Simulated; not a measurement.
**Run report: Ge2H5Cl2OF, molecular dynamics (part 1 of 4)**

- system: Ge2H5Cl2OF
- method: RHF/def2-SVP

It belongs to a series of runs on one base structure; here: dynamics from the highest image of the converged band. Figures and captions count atoms from 1; the log counts them from 0 in places.

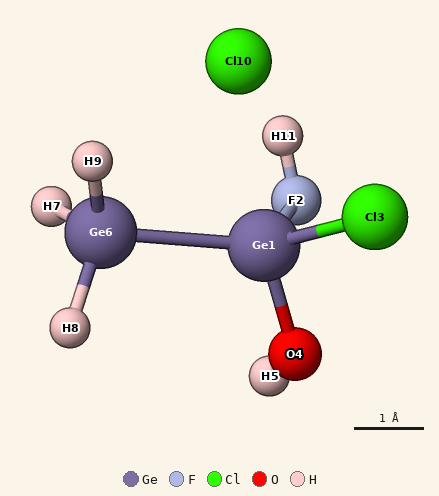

*The structure as given in the input (ball-and-stick view, seen at a tilt; atoms are numbered from 1 in the order of the input). Sticks mark near contacts.*

Bond lengths as drawn: Cl–Ge 2.12 Å, F–Ge 2.10 Å, F–H 0.97 Å, Ge–Ge 2.45 Å, Ge–H 1.52 to 1.53 Å, Ge–O 1.75 Å and H–O 0.95 Å.

**The input**
```yaml
crystal:
  periodic: [false, false, false]
  atoms:
    - { symbol: Ge, position_ang: [0.060115, -0.236379, -0.280691] }
    - { symbol: F, position_ang: [0.030489, 0.049051, 1.796766] }
    - { symbol: Cl, position_ang: [1.946277, 0.350041, -1.056668] }
    - { symbol: O, position_ang: [-0.80671, 1.28001, -0.351082] }
    - { symbol: H, position_ang: [-1.574703, 1.400017, 0.187487] }
    - { symbol: Ge, position_ang: [-1.255931, -2.154553, -1.050415] }
    - { symbol: H, position_ang: [-2.029659, -2.65301, 0.164224] }
    - { symbol: H, position_ang: [-2.221372, -1.625542, -2.118068] }
    - { symbol: H, position_ang: [-0.286611, -3.173764, -1.62353] }
    - { symbol: Cl, position_ang: [1.239611, -2.221438, 1.202047] }
    - { symbol: H, position_ang: [0.521693, -0.761131, 2.015029] }
basis:
  gaussian: { orbitals: def2-SVP }
hamiltonian:
  xc: hf
md:
  timestep: 0.5
  n_steps: 200
  ensemble: nve
  temperature: 100.0
  initial_velocities: maxwell_boltzmann
  seed: 5083
```

Launch command:
```bash
dft run input.yaml --threads 4 --pin off --max-ram 5120MiB --backend cpu --events-out ev --progress --plain --runs-dir out
```

**What the program printed**
```
Engine: dft, x86_64-unknown-linux-gnu
Functional definition: HF
  exchange = exact_x
  correlation = 0
1576 factors; integrals over basis functions are off by at most 3.2e-4 eV
mean field evaluation 1: about -142748.2853 eV, gradient 4.2e1 eV
mean field evaluation 2: about -142748.3448 eV, gradient 4.2e1 eV
mean field evaluation 4: about -142752.3598 eV, gradient 3.5e0 eV
mean field evaluation 8: about -142752.4113 eV, gradient 4.3e-4 eV
mean field -142752.41131060 eV, -5246.0543546047 hartree, gradient 2.2e-5 eV, S^2 0.000000; 0 other end points of the search recorded, 0 dependent functions left out
the calculation of the forces begins
reference -142752.41131060 eV, -5246.0543546047 hartree; 60, 60 occupied and 93, 93 virtual orbitals, 1576 factors
md step     0: t =     0.00 fs  T =   100.0 K  F+E_penalty+E_count = -142752.41131060 eV  E_kin = 0.116334 eV  conserved = -142752.29497660 eV  (35 SCF iters)
these checks for a lower state are left out or cut short: starts, cluster_reference, orbital_swaps, neighbouring_geometries, increment
1576 factors; integrals over basis functions are off by at most 3.1e-4 eV
mean field evaluation 16: about -142752.4089 eV, gradient 4.3e-3 eV
mean field -142752.40885968 eV, -5246.0542645354 hartree, gradient 6.0e-5 eV, S^2 0.000000; 0 other end points of the search recorded, 0 dependent functions left out
the calculation of the forces begins
reference -142752.40885968 eV, -5246.0542645354 hartree; 60, 60 occupied and 93, 93 virtual orbitals, 1576 factors
md step     1: t =     0.50 fs  T =    98.0 K  F+E_penalty+E_count = -142752.40885968 eV  E_kin = 0.113987 eV  conserved = -142752.29487236 eV  (37 SCF iters)
[... from here on the SCF iterations and repeated set-up lines of each step are left out, up to the last step ...]
md step     2: t =     1.00 fs  T =    92.9 K  F+E_penalty+E_count = -142752.40278048 eV  E_kin = 0.108118 eV  conserved = -142752.29466279 eV  (36 SCF iters)
md step     3: t =     1.50 fs  T =    87.5 K  F+E_penalty+E_count = -142752.39626750 eV  E_kin = 0.101805 eV  conserved = -142752.29446272 eV  (38 SCF iters)
md step     4: t =     2.00 fs  T =    84.3 K  F+E_penalty+E_count = -142752.39242166 eV  E_kin = 0.098058 eV  conserved = -142752.29436358 eV  (37 SCF iters)
md step     5: t =     2.50 fs  T =    84.6 K  F+E_penalty+E_count = -142752.39279183 eV  E_kin = 0.098387 eV  conserved = -142752.29440511 eV  (28 SCF iters)
md step     6: t =     3.00 fs  T =    87.8 K  F+E_penalty+E_count = -142752.39673064 eV  E_kin = 0.102163 eV  conserved = -142752.29456764 eV  (37 SCF iters)
md step     7: t =     3.50 fs  T =    91.9 K  F+E_penalty+E_count = -142752.40171511 eV  E_kin = 0.106939 eV  conserved = -142752.29477569 eV  (37 SCF iters)
md step     8: t =     4.00 fs  T =    94.2 K  F+E_penalty+E_count = -142752.40455928 eV  E_kin = 0.109641 eV  conserved = -142752.29491798 eV  (37 SCF iters)
md step     9: t =     4.50 fs  T =    93.1 K  F+E_penalty+E_count = -142752.40315045 eV  E_kin = 0.108251 eV  conserved = -142752.29489921 eV  (37 SCF iters)
md step    10: t =     5.00 fs  T =    88.7 K  F+E_penalty+E_count = -142752.39788545 eV  E_kin = 0.103177 eV  conserved = -142752.29470872 eV  (37 SCF iters)
md step    11: t =     5.50 fs  T =    83.6 K  F+E_penalty+E_count = -142752.39174045 eV  E_kin = 0.097277 eV  conserved = -142752.29446376 eV  (37 SCF iters)
md step    12: t =     6.00 fs  T =    80.9 K  F+E_penalty+E_count = -142752.38845554 eV  E_kin = 0.094112 eV  conserved = -142752.29434309 eV  (37 SCF iters)
md step    13: t =     6.50 fs  T =    82.0 K  F+E_penalty+E_count = -142752.38985805 eV  E_kin = 0.095416 eV  conserved = -142752.29444169 eV  (36 SCF iters)
md step    14: t =     7.00 fs  T =    85.8 K  F+E_penalty+E_count = -142752.39446009 eV  E_kin = 0.099777 eV  conserved = -142752.29468289 eV  (37 SCF iters)
md step    15: t =     7.50 fs  T =    89.1 K  F+E_penalty+E_count = -142752.39858579 eV  E_kin = 0.103696 eV  conserved = -142752.29488966 eV  (38 SCF iters)
md step    16: t =     8.00 fs  T =    89.5 K  F+E_penalty+E_count = -142752.39901445 eV  E_kin = 0.104082 eV  conserved = -142752.29493229 eV  (37 SCF iters)
md step    17: t =     8.50 fs  T =    86.1 K  F+E_penalty+E_count = -142752.39498596 eV  E_kin = 0.100181 eV  conserved = -142752.29480534 eV  (37 SCF iters)
md step    18: t =     9.00 fs  T =    80.6 K  F+E_penalty+E_count = -142752.38836488 eV  E_kin = 0.093767 eV  conserved = -142752.29459750 eV  (37 SCF iters)
md step    19: t =     9.50 fs  T =    75.6 K  F+E_penalty+E_count = -142752.38232589 eV  E_kin = 0.087906 eV  conserved = -142752.29441998 eV  (36 SCF iters)
md step    20: t =    10.00 fs  T =    73.3 K  F+E_penalty+E_count = -142752.37962173 eV  E_kin = 0.085268 eV  conserved = -142752.29435351 eV  (27 SCF iters)
md step    21: t =    10.50 fs  T =    74.7 K  F+E_penalty+E_count = -142752.38129096 eV  E_kin = 0.086866 eV  conserved = -142752.29442510 eV  (28 SCF iters)
md step    22: t =    11.00 fs  T =    78.7 K  F+E_penalty+E_count = -142752.38621420 eV  E_kin = 0.091610 eV  conserved = -142752.29460442 eV  (38 SCF iters)
md step    23: t =    11.50 fs  T =    83.2 K  F+E_penalty+E_count = -142752.39161063 eV  E_kin = 0.096802 eV  conserved = -142752.29480867 eV  (37 SCF iters)
md step    24: t =    12.00 fs  T =    85.5 K  F+E_penalty+E_count = -142752.39436282 eV  E_kin = 0.099436 eV  conserved = -142752.29492666 eV  (37 SCF iters)
md step    25: t =    12.50 fs  T =    84.1 K  F+E_penalty+E_count = -142752.39274645 eV  E_kin = 0.097874 eV  conserved = -142752.29487261 eV  (37 SCF iters)
md step    26: t =    13.00 fs  T =    80.0 K  F+E_penalty+E_count = -142752.38770054 eV  E_kin = 0.093044 eV  conserved = -142752.29465660 eV  (37 SCF iters)
md step    27: t =    13.50 fs  T =    75.8 K  F+E_penalty+E_count = -142752.38259018 eV  E_kin = 0.088177 eV  conserved = -142752.29441297 eV  (37 SCF iters)
md step    28: t =    14.00 fs  T =    74.6 K  F+E_penalty+E_count = -142752.38112947 eV  E_kin = 0.086809 eV  conserved = -142752.29432085 eV  (28 SCF iters)
md step    29: t =    14.50 fs  T =    77.6 K  F+E_penalty+E_count = -142752.38470757 eV  E_kin = 0.090253 eV  conserved = -142752.29445485 eV  (37 SCF iters)
md step    30: t =    15.00 fs  T =    83.0 K  F+E_penalty+E_count = -142752.39129252 eV  E_kin = 0.096578 eV  conserved = -142752.29471502 eV  (37 SCF iters)
md step    31: t =    15.50 fs  T =    87.7 K  F+E_penalty+E_count = -142752.39690912 eV  E_kin = 0.101992 eV  conserved = -142752.29491686 eV  (37 SCF iters)
md step    32: t =    16.00 fs  T =    88.9 K  F+E_penalty+E_count = -142752.39840087 eV  E_kin = 0.103461 eV  conserved = -142752.29494021 eV  (37 SCF iters)
md step    33: t =    16.50 fs  T =    86.4 K  F+E_penalty+E_count = -142752.39530374 eV  E_kin = 0.100511 eV  conserved = -142752.29479287 eV  (38 SCF iters)
md step    34: t =    17.00 fs  T =    81.9 K  F+E_penalty+E_count = -142752.38980740 eV  E_kin = 0.095235 eV  conserved = -142752.29457194 eV  (37 SCF iters)
md step    35: t =    17.50 fs  T =    78.1 K  F+E_penalty+E_count = -142752.38530108 eV  E_kin = 0.090909 eV  conserved = -142752.29439170 eV  (37 SCF iters)
md step    36: t =    18.00 fs  T =    77.6 K  F+E_penalty+E_count = -142752.38458431 eV  E_kin = 0.090251 eV  conserved = -142752.29433311 eV  (28 SCF iters)
md step    37: t =    18.50 fs  T =    80.9 K  F+E_penalty+E_count = -142752.38857163 eV  E_kin = 0.094151 eV  conserved = -142752.29442089 eV  (28 SCF iters)
md step    38: t =    19.00 fs  T =    87.1 K  F+E_penalty+E_count = -142752.39589252 eV  E_kin = 0.101274 eV  conserved = -142752.29461831 eV  (37 SCF iters)
md step    39: t =    19.50 fs  T =    93.4 K  F+E_penalty+E_count = -142752.40348918 eV  E_kin = 0.108655 eV  conserved = -142752.29483369 eV  (37 SCF iters)
md step    40: t =    20.00 fs  T =    97.2 K  F+E_penalty+E_count = -142752.40807932 eV  E_kin = 0.113130 eV  conserved = -142752.29494897 eV  (36 SCF iters)
md step    41: t =    20.50 fs  T =    97.2 K  F+E_penalty+E_count = -142752.40798420 eV  E_kin = 0.113104 eV  conserved = -142752.29488043 eV  (38 SCF iters)
md step    42: t =    21.00 fs  T =    94.3 K  F+E_penalty+E_count = -142752.40435534 eV  E_kin = 0.109703 eV  conserved = -142752.29465199 eV  (37 SCF iters)
md step    43: t =    21.50 fs  T =    91.4 K  F+E_penalty+E_count = -142752.40073231 eV  E_kin = 0.106320 eV  conserved = -142752.29441202 eV  (37 SCF iters)
md step    44: t =    22.00 fs  T =    91.5 K  F+E_penalty+E_count = -142752.40076781 eV  E_kin = 0.106431 eV  conserved = -142752.29433714 eV  (37 SCF iters)
md step    45: t =    22.50 fs  T =    95.5 K  F+E_penalty+E_count = -142752.40559810 eV  E_kin = 0.111116 eV  conserved = -142752.29448172 eV  (37 SCF iters)
md step    46: t =    23.00 fs  T =   101.7 K  F+E_penalty+E_count = -142752.41303973 eV  E_kin = 0.118311 eV  conserved = -142752.29472898 eV  (37 SCF iters)
md step    47: t =    23.50 fs  T =   106.9 K  F+E_penalty+E_count = -142752.41931020 eV  E_kin = 0.124410 eV  conserved = -142752.29489984 eV  (37 SCF iters)
md step    48: t =    24.00 fs  T =   109.0 K  F+E_penalty+E_count = -142752.42171926 eV  E_kin = 0.126824 eV  conserved = -142752.29489496 eV  (37 SCF iters)
md step    49: t =    24.50 fs  T =   107.9 K  F+E_penalty+E_count = -142752.42023439 eV  E_kin = 0.125494 eV  conserved = -142752.29474042 eV  (37 SCF iters)
md step    50: t =    25.00 fs  T =   105.4 K  F+E_penalty+E_count = -142752.41716157 eV  E_kin = 0.122624 eV  conserved = -142752.29453737 eV  (37 SCF iters)
md step    51: t =    25.50 fs  T =   104.2 K  F+E_penalty+E_count = -142752.41561856 eV  E_kin = 0.121227 eV  conserved = -142752.29439174 eV  (38 SCF iters)
md step    52: t =    26.00 fs  T =   106.2 K  F+E_penalty+E_count = -142752.41787409 eV  E_kin = 0.123505 eV  conserved = -142752.29436895 eV  (38 SCF iters)
md step    53: t =    26.50 fs  T =   111.6 K  F+E_penalty+E_count = -142752.42428867 eV  E_kin = 0.129810 eV  conserved = -142752.29447900 eV  (37 SCF iters)
md step    54: t =    27.00 fs  T =   119.0 K  F+E_penalty+E_count = -142752.43314923 eV  E_kin = 0.138474 eV  conserved = -142752.29467522 eV  (37 SCF iters)
md step    55: t =    27.50 fs  T =   126.0 K  F+E_penalty+E_count = -142752.44142597 eV  E_kin = 0.146562 eV  conserved = -142752.29486372 eV  (37 SCF iters)
md step    56: t =    28.00 fs  T =   130.1 K  F+E_penalty+E_count = -142752.44626427 eV  E_kin = 0.151329 eV  conserved = -142752.29493515 eV  (37 SCF iters)
md step    57: t =    28.50 fs  T =   130.5 K  F+E_penalty+E_count = -142752.44666657 eV  E_kin = 0.151840 eV  conserved = -142752.29482656 eV  (37 SCF iters)
md step    58: t =    29.00 fs  T =   128.8 K  F+E_penalty+E_count = -142752.44439220 eV  E_kin = 0.149805 eV  conserved = -142752.29458742 eV  (37 SCF iters)
md step    59: t =    29.50 fs  T =   127.9 K  F+E_penalty+E_count = -142752.44312790 eV  E_kin = 0.148749 eV  conserved = -142752.29437852 eV  (37 SCF iters)
md step    60: t =    30.00 fs  T =   130.4 K  F+E_penalty+E_count = -142752.44604155 eV  E_kin = 0.151682 eV  conserved = -142752.29435914 eV  (36 SCF iters)
md step    61: t =    30.50 fs  T =   136.6 K  F+E_penalty+E_count = -142752.45342488 eV  E_kin = 0.158880 eV  conserved = -142752.29454496 eV  (37 SCF iters)
md step    62: t =    31.00 fs  T =   144.1 K  F+E_penalty+E_count = -142752.46246389 eV  E_kin = 0.167671 eV  conserved = -142752.29479246 eV  (37 SCF iters)
md step    63: t =    31.50 fs  T =   149.9 K  F+E_penalty+E_count = -142752.46936404 eV  E_kin = 0.174437 eV  conserved = -142752.29492732 eV  (36 SCF iters)
md step    64: t =    32.00 fs  T =   152.2 K  F+E_penalty+E_count = -142752.47198018 eV  E_kin = 0.177103 eV  conserved = -142752.29487700 eV  (37 SCF iters)
md step    65: t =    32.50 fs  T =   151.5 K  F+E_penalty+E_count = -142752.47098747 eV  E_kin = 0.176294 eV  conserved = -142752.29469310 eV  (36 SCF iters)
md step    66: t =    33.00 fs  T =   150.2 K  F+E_penalty+E_count = -142752.46916654 eV  E_kin = 0.174679 eV  conserved = -142752.29448781 eV  (38 SCF iters)
md step    67: t =    33.50 fs  T =   150.7 K  F+E_penalty+E_count = -142752.46968110 eV  E_kin = 0.175315 eV  conserved = -142752.29436604 eV  (37 SCF iters)
md step    68: t =    34.00 fs  T =   154.8 K  F+E_penalty+E_count = -142752.47442884 eV  E_kin = 0.180046 eV  conserved = -142752.29438254 eV  (37 SCF iters)
md step    69: t =    34.50 fs  T =   162.1 K  F+E_penalty+E_count = -142752.48314992 eV  E_kin = 0.188618 eV  conserved = -142752.29453177 eV  (37 SCF iters)
md step    70: t =    35.00 fs  T =   170.9 K  F+E_penalty+E_count = -142752.49352050 eV  E_kin = 0.198772 eV  conserved = -142752.29474847 eV  (37 SCF iters)
md step    71: t =    35.50 fs  T =   178.2 K  F+E_penalty+E_count = -142752.50219987 eV  E_kin = 0.207275 eV  conserved = -142752.29492494 eV  (38 SCF iters)
md step    72: t =    36.00 fs  T =   181.9 K  F+E_penalty+E_count = -142752.50652840 eV  E_kin = 0.211576 eV  conserved = -142752.29495243 eV  (38 SCF iters)
md step    73: t =    36.50 fs  T =   181.7 K  F+E_penalty+E_count = -142752.50618501 eV  E_kin = 0.211396 eV  conserved = -142752.29478939 eV  (37 SCF iters)
md step    74: t =    37.00 fs  T =   179.9 K  F+E_penalty+E_count = -142752.50374926 eV  E_kin = 0.209230 eV  conserved = -142752.29451946 eV  (37 SCF iters)
md step    75: t =    37.50 fs  T =   179.7 K  F+E_penalty+E_count = -142752.50336318 eV  E_kin = 0.209039 eV  conserved = -142752.29432412 eV  (37 SCF iters)
md step    76: t =    38.00 fs  T =   183.6 K  F+E_penalty+E_count = -142752.50798649 eV  E_kin = 0.213637 eV  conserved = -142752.29434923 eV  (37 SCF iters)
md step    77: t =    38.50 fs  T =   191.4 K  F+E_penalty+E_count = -142752.51724155 eV  E_kin = 0.222667 eV  conserved = -142752.29457415 eV  (37 SCF iters)
md step    78: t =    39.00 fs  T =   200.2 K  F+E_penalty+E_count = -142752.52772023 eV  E_kin = 0.232890 eV  conserved = -142752.29482982 eV  (37 SCF iters)
md step    79: t =    39.50 fs  T =   206.8 K  F+E_penalty+E_count = -142752.53549586 eV  E_kin = 0.240551 eV  conserved = -142752.29494494 eV  (37 SCF iters)
md step    80: t =    40.00 fs  T =   209.6 K  F+E_penalty+E_count = -142752.53872439 eV  E_kin = 0.243858 eV  conserved = -142752.29486628 eV  (37 SCF iters)
md step    81: t =    40.50 fs  T =   209.6 K  F+E_penalty+E_count = -142752.53852720 eV  E_kin = 0.243865 eV  conserved = -142752.29466247 eV  (36 SCF iters)
md step    82: t =    41.00 fs  T =   209.4 K  F+E_penalty+E_count = -142752.53800718 eV  E_kin = 0.243554 eV  conserved = -142752.29445342 eV  (37 SCF iters)
md step    83: t =    41.50 fs  T =   211.5 K  F+E_penalty+E_count = -142752.54040249 eV  E_kin = 0.246060 eV  conserved = -142752.29434236 eV  (37 SCF iters)
md step    84: t =    42.00 fs  T =   217.5 K  F+E_penalty+E_count = -142752.54744822 eV  E_kin = 0.253069 eV  conserved = -142752.29437890 eV  (37 SCF iters)
md step    85: t =    42.50 fs  T =   227.0 K  F+E_penalty+E_count = -142752.55857084 eV  E_kin = 0.264022 eV  conserved = -142752.29454863 eV  (38 SCF iters)
md step    86: t =    43.00 fs  T =   237.5 K  F+E_penalty+E_count = -142752.57112415 eV  E_kin = 0.276349 eV  conserved = -142752.29477532 eV  (37 SCF iters)
md step    87: t =    43.50 fs  T =   246.4 K  F+E_penalty+E_count = -142752.58160991 eV  E_kin = 0.286667 eV  conserved = -142752.29494267 eV  (37 SCF iters)
md step    88: t =    44.00 fs  T =   251.5 K  F+E_penalty+E_count = -142752.58751298 eV  E_kin = 0.292572 eV  conserved = -142752.29494124 eV  (37 SCF iters)
md step    89: t =    44.50 fs  T =   252.9 K  F+E_penalty+E_count = -142752.58895038 eV  E_kin = 0.294206 eV  conserved = -142752.29474463 eV  (37 SCF iters)
md step    90: t =    45.00 fs  T =   253.2 K  F+E_penalty+E_count = -142752.58899601 eV  E_kin = 0.294536 eV  conserved = -142752.29446042 eV  (37 SCF iters)
md step    91: t =    45.50 fs  T =   255.9 K  F+E_penalty+E_count = -142752.59198804 eV  E_kin = 0.297705 eV  conserved = -142752.29428270 eV  (37 SCF iters)
md step    92: t =    46.00 fs  T =   263.3 K  F+E_penalty+E_count = -142752.60061218 eV  E_kin = 0.306269 eV  conserved = -142752.29434321 eV  (38 SCF iters)
md step    93: t =    46.50 fs  T =   274.5 K  F+E_penalty+E_count = -142752.61396004 eV  E_kin = 0.319367 eV  conserved = -142752.29459304 eV  (37 SCF iters)
md step    94: t =    47.00 fs  T =   286.6 K  F+E_penalty+E_count = -142752.62824862 eV  E_kin = 0.333400 eV  conserved = -142752.29484835 eV  (36 SCF iters)
md step    95: t =    47.50 fs  T =   296.2 K  F+E_penalty+E_count = -142752.63955604 eV  E_kin = 0.344610 eV  conserved = -142752.29494585 eV  (37 SCF iters)
md step    96: t =    48.00 fs  T =   302.1 K  F+E_penalty+E_count = -142752.64631576 eV  E_kin = 0.351466 eV  conserved = -142752.29484949 eV  (37 SCF iters)
md step    97: t =    48.50 fs  T =   305.4 K  F+E_penalty+E_count = -142752.64994389 eV  E_kin = 0.355305 eV  conserved = -142752.29463851 eV  (36 SCF iters)
md step    98: t =    49.00 fs  T =   308.8 K  F+E_penalty+E_count = -142752.65367532 eV  E_kin = 0.359240 eV  conserved = -142752.29443562 eV  (37 SCF iters)
md step    99: t =    49.50 fs  T =   314.9 K  F+E_penalty+E_count = -142752.66067090 eV  E_kin = 0.366331 eV  conserved = -142752.29433963 eV  (37 SCF iters)
md step   100: t =    50.00 fs  T =   325.0 K  F+E_penalty+E_count = -142752.67243463 eV  E_kin = 0.378040 eV  conserved = -142752.29439441 eV  (37 SCF iters)
md step   101: t =    50.50 fs  T =   338.3 K  F+E_penalty+E_count = -142752.68810760 eV  E_kin = 0.393530 eV  conserved = -142752.29457754 eV  (37 SCF iters)
md step   102: t =    51.00 fs  T =   352.5 K  F+E_penalty+E_count = -142752.70483362 eV  E_kin = 0.410029 eV  conserved = -142752.29480430 eV  (38 SCF iters)
md step   103: t =    51.50 fs  T =   364.6 K  F+E_penalty+E_count = -142752.71911174 eV  E_kin = 0.424159 eV  conserved = -142752.29495268 eV  (37 SCF iters)
md step   104: t =    52.00 fs  T =   372.9 K  F+E_penalty+E_count = -142752.72870329 eV  E_kin = 0.433784 eV  conserved = -142752.29491926 eV  (37 SCF iters)
md step   105: t =    52.50 fs  T =   377.8 K  F+E_penalty+E_count = -142752.73418602 eV  E_kin = 0.439489 eV  conserved = -142752.29469683 eV  (37 SCF iters)
md step   106: t =    53.00 fs  T =   382.2 K  F+E_penalty+E_count = -142752.73898798 eV  E_kin = 0.444573 eV  conserved = -142752.29441526 eV  (37 SCF iters)
```

Time and hardware: the run behind this (11 atoms in its input) took 7.8 min on 4 threads of Intel Xeon Platinum 8488C (Sapphire Rapids), with a peak memory of 0.56 GiB. The host was shared, so the time is rough. The program was a development build.
